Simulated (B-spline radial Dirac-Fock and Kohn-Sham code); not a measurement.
Atomic Ra, O2 (5p1/2) edge at 200.0 eV. Level of theory: first Born approximation, a Dirac–Hartree–Slater potential with a Latter tail, continuum alone (no white lines); calculated with a B-spline radial code.

What should this plot look like? The generalised oscillator strength of one subshell against momentum transfer and energy above the edge (a Bethe surface; one row an energy, not to scale).

At 100 eV above the edge the optical limit (small q) is 0.568 keV⁻¹; the strength rises to 6.02 keV⁻¹ at q ≈ 3.3 bohr⁻¹ and has dropped to half near q ≈ 5.1 bohr⁻¹. At 15 eV above the edge the optical limit is 1.63 keV⁻¹.

The result:

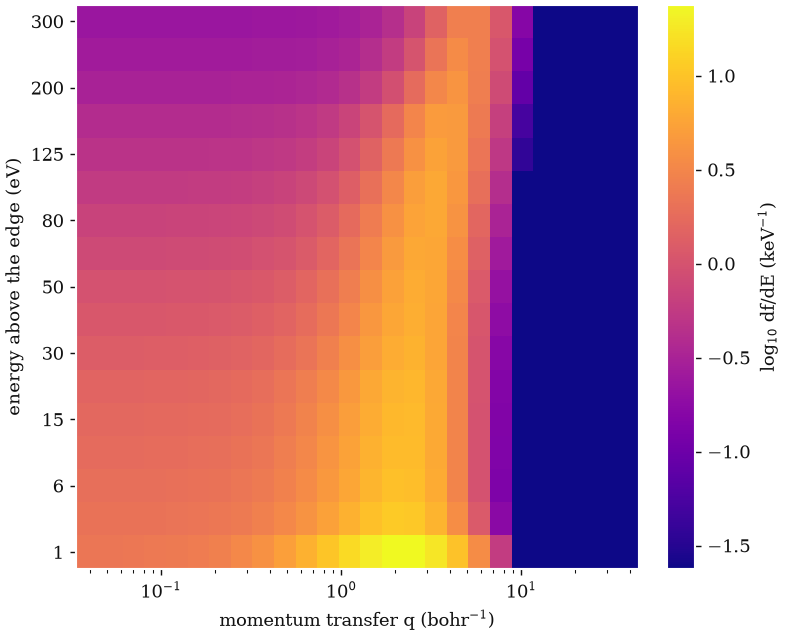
